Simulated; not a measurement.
## Electronic structure of CH$_{4}$Ga$_{2}$ (SMILES [CH2]1[GaH][GaH]1) in real space

```yaml
atoms:
  - { symbol: C, position_ang: [-0.5471, -0.1785, -0.5995] }
  - { symbol: Ga, position_ang: [0.2897, 1.1513, 0.7629] }
  - { symbol: Ga, position_ang: [0.8738, -1.1194, 0.3333] }
  - { symbol: H, position_ang: [-0.8526, -0.2404, -1.6441] }
  - { symbol: H, position_ang: [-1.4618, -0.1038, 0.0240] }
  - { symbol: H, position_ang: [-0.2012, 2.6188, 1.0525] }
  - { symbol: H, position_ang: [1.9605, -2.1959, 0.0253] }
```

Geometry: PBE0-D4/def2-TZVP.

Theory: RKS PBE0-D4/def2-TZVPP.

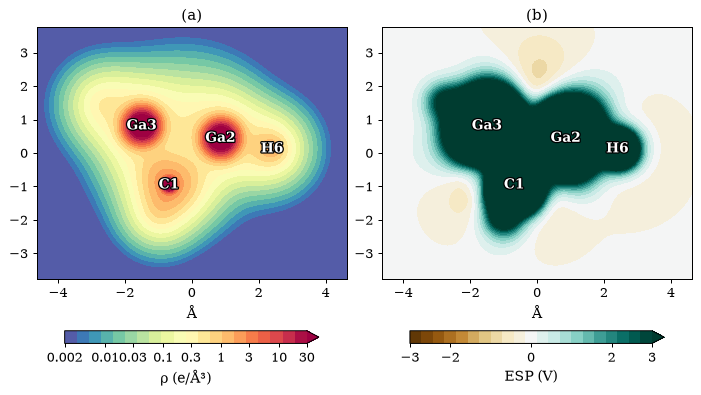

Figure 1. (a) electron density; (b) molecular electrostatic potential on the plane of atoms Ga2, C1 and Ga3.

### What do the fields say about this system?

The plane passes through C, Ga and H nuclei.
C–Ga (1.94 Å): the density is about 0.79 e/Å³ at the midpoint.
Ga–Ga (2.38 Å): the density is about 0.43 e/Å³ at the midpoint.
C–Ga (2.08 Å): ρ at the midpoint is about 0.59 e/Å³.
Ga–H (1.57 Å): ρ is about 0.98 e/Å³ halfway.
In this plane, outside the dense part of the molecule, the potential is most negative (−0.8 V) near H7, which lies off the plane.

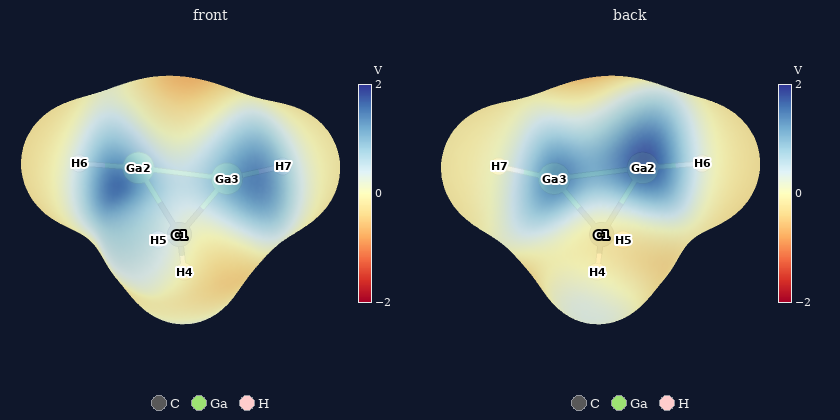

Figure 2. The molecular electrostatic potential painted on the density surface at 0.001 e/bohr³, seen from the front and from behind; the colour scale runs from red (negative) to blue (positive).

### Describe the electrostatic potential map.

The most negative region (about −0.6 V) lies over H6, the most positive (about +1.7 V) over Ga2.

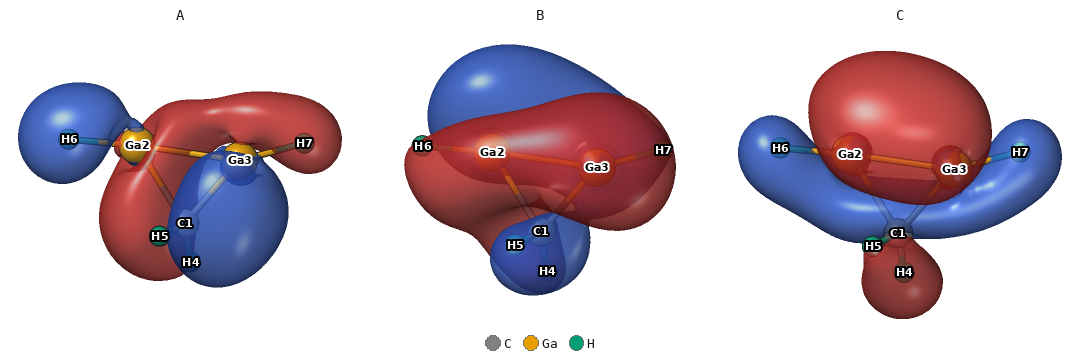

Figure 3. Three frontier orbitals at ±0.06 Å⁻³ᐟ² (blue and red are the two phases), in no order.

### Which picture is the HOMO−1, the HOMO and the LUMO?

A is the HOMO−1 (−6.81 eV). Its weight (Hirshfeld) is mainly on C1 (about 45 %), Ga3 (about 20 %), Ga2 (about 15 %) and H6 (about 10 %). C is the HOMO (−5.76 eV). By Hirshfeld shares it lies mainly on Ga2 (about 40 %), Ga3 (about 30 %) and C1 (about 15 %). B is the LUMO (−2.18 eV). It lies mainly on Ga2 (about 45 %), Ga3 (about 40 %) and C1 (about 10 %); π-bonding across Ga2–Ga3.

### What is the HOMO–LUMO gap?

3.58 eV between the orbital energies.

Run time: the PBE0-D4/def2-TZVPP single point behind this (7 atoms in its input) took 3.1 s of wall time on 2 threads of Arm Neoverse V2. Launch command: `dft run in.yaml --threads 2 --pin off --events-out ev --progress --plain --max-ram 4352MiB`. The host was shared, and the program was a development build.
